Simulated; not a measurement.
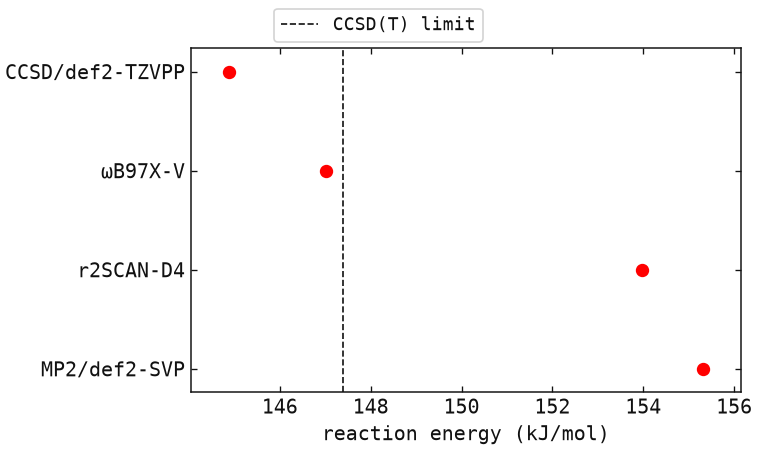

Electronic reaction energy of AlSiH₂SF ([F][Al]1[SiH2][S]1) + H₂ ([H][H]) → AlSiH₃S ([AlH]1[SiH2][S]1) + HF (F) (SMILES in brackets) at several levels (functionals in def2-TZVPP unless a basis is named), isolated molecules at PBE0-D4 triple-zeta geometries, minima by their frequencies, no zero-point or thermal terms. The line is frozen-core CCSD(T) at the basis limit (MP2 extrapolated from triple and quadruple zeta, plus CCSD(T) less MP2 in a smaller set). The distance of CCSD/def2-TZVPP and MP2/def2-SVP to the limit includes basis error.

What range do the values span, the line included?

From 144.9 kJ/mol (CCSD/def2-TZVPP) to 155.3 kJ/mol (MP2/def2-SVP).

Give the values.

| level | kJ/mol | less CCSD(T) limit |
| --- | --- | --- |
| CCSD/def2-TZVPP | 144.9 | −2.5 |
| ωB97X-V | 147.0 | −0.4 |
| r2SCAN-D4 | 154.0 | 6.6 |
| MP2/def2-SVP | 155.3 | 7.9 |
| CCSD(T) limit | 147.4 | 0.0 |
